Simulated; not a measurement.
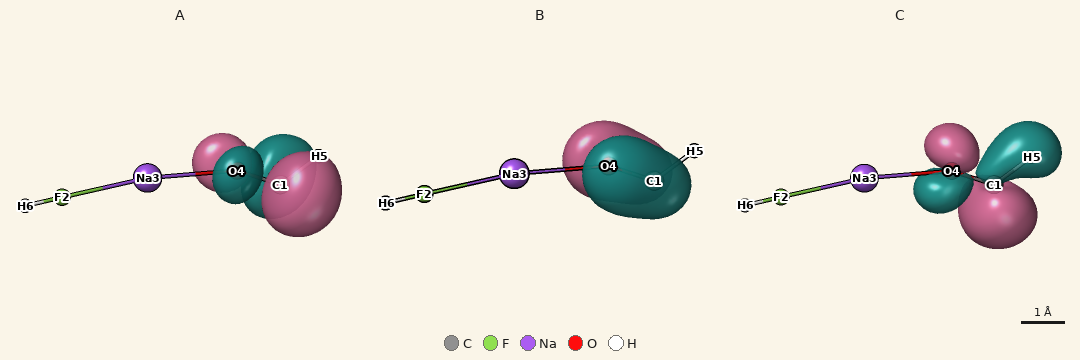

Figure. CH2FNaO (charge +1, doublet). Three frontier orbitals at ±0.15 Å⁻³ᐟ² (teal and pink are the two phases), in no order.

Geometry: B3LYP-D3(BJ)/6-311G**.

Computed with isolated molecule in a Gaussian basis; Kohn-Sham density functional theory, functional PBE0.

Input

```
crystal:
  periodic: [false, false, false]
  atoms:
    - {symbol: C, position_ang: [-1.042630, -2.357544, 0.453620]}
    - {symbol: F, position_ang: [1.449224, 2.320947, -0.950298]}
    - {symbol: Na, position_ang: [0.367497, 0.658720, -0.117126]}
    - {symbol: O, position_ang: [-0.673181, -1.232266, 0.501292]}
    - {symbol: H, position_ang: [-1.679811, -2.862514, 1.216706]}
    - {symbol: H, position_ang: [1.917502, 3.034836, -1.314593]}
basis:
  gaussian:
    orbitals: def2-TZVPD
total_charge: 1
magnetization:
  spin_polarized: true
  initial_magnetization: 1
hamiltonian:
  xc: pbe0
output: {forces: true, orbitals: {seedname: orbitals}}
```

Command:

```sh
dft run input.yaml --threads 2 --pin off --max-ram 4350MiB --events-out events.jsonl --progress --plain --runs-dir runs
```

Which picture is the HOMO−1, the HOMO and the LUMO? All are α orbitals.

Answer. B is the HOMO−1 (α) (−17.14 eV). Its weight (Hirshfeld) is mainly on O4 (about 65 %) and C1 (about 30 %); it changes sign across the molecular plane (π type); π-bonding across C1–O4. C is the HOMO (α) (−11.04 eV). It lies mainly on C1 (about 55 %), O4 (about 30 %) and H5 (about 15 %); it is symmetric in the molecular plane (an in-plane orbital: σ, lone-pair or in-plane π type). A is the LUMO (α) (−6.01 eV). By Hirshfeld shares it lies mainly on C1 (about 60 %), O4 (about 30 %) and H5 (about 10 %); it changes sign across the molecular plane (π type); π-antibonding (a node) across C1–O4.

What is the gap between the highest occupied and lowest empty α orbitals?

Answer. 5.03 eV between the orbital energies.

The run behind this (6 atoms in its input) took 6.3 s of wall time on 2 threads of Arm Neoverse V1. The host was shared with other jobs. The program was a development build.
